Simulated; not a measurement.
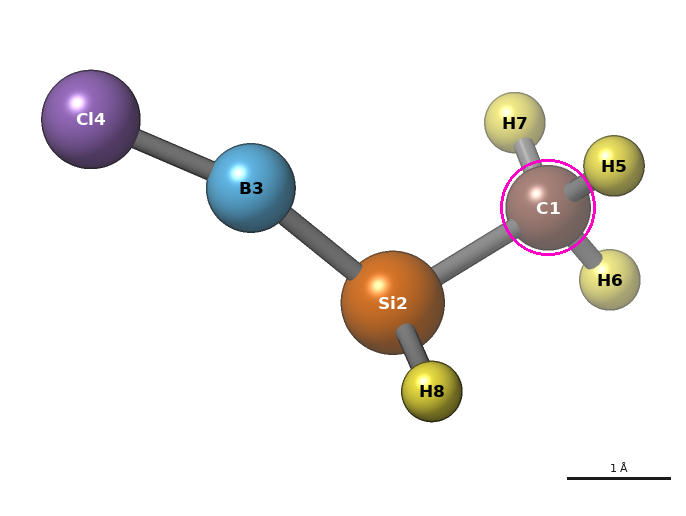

Orthographic view. Distant atoms are faded towards the background colour. Computed geometry: PBE-D4/def2-SVP optimisation. No frequency run is at hand to confirm it as a minimum.

Name the neighbours of the circled atom.

The circled atom is C1; it is bonded to Si2, H5, H6, H7.

What is the shortest path along bonds from the circled atom to Cl4?

C1–Si2–B3–Cl4, 3 bonds; through space the two are 4.78 Å apart.

Of C1 and H5, which is nearer the viewer?

H5; the bond to C1 points away from the viewer, so it looks shorter than its 1.11 Å.

Which two atoms are farthest apart in space?

Cl4 and H6, 5.70 Å.

Run time: the run behind this (8 atoms in its input) took 9 s (wall time) on 2 threads of Intel Xeon 6975P-C. The host was shared, so the time is rough. The program was a development build.
